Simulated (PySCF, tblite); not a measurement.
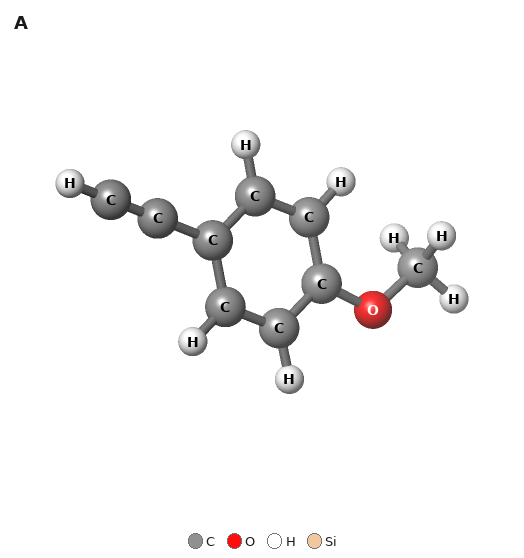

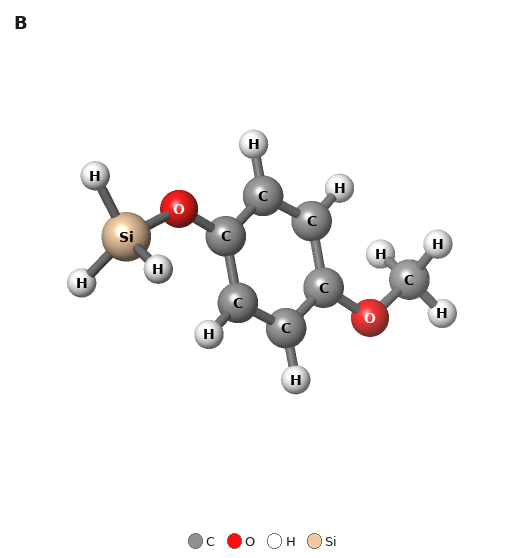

Two related species, optimised with GFN2-xTB; properties computed with PySCF 2.14.0. Both: charge 0, singlet.

> Identify both.

A is C9H8O (C#Cc1ccc(OC)cc1), B is C7H10O2Si (COc1ccc(O[SiH3])cc1).

Compare them. With PBE0/pcSseg-1: dipole moment (D), HOMO–LUMO gap (eV), HOMO energy (Kohn–Sham orbital) (eV).

```csv
quantity,A,B
dipole moment (D),2.10,0.82
HOMO–LUMO gap (eV),5.64,5.76
HOMO energy (Kohn–Sham orbital) (eV),−6.32,−6.03
```

Each is one conformer, and GFN2-xTB frequency runs at these geometries show minima.

The geometry is semi-empirical. Around Si such bond lengths and angles can be off by a tenth of an ångström or more and by several degrees, and values that hang on the shape move with them.

Cost: 4 timed runs behind this (inputs of 18 to 20 atoms) took 0.65 to 45 s of wall time each, on one thread of Arm Neoverse V1 or Arm Neoverse V2. The hosts were shared, so the times are rough.
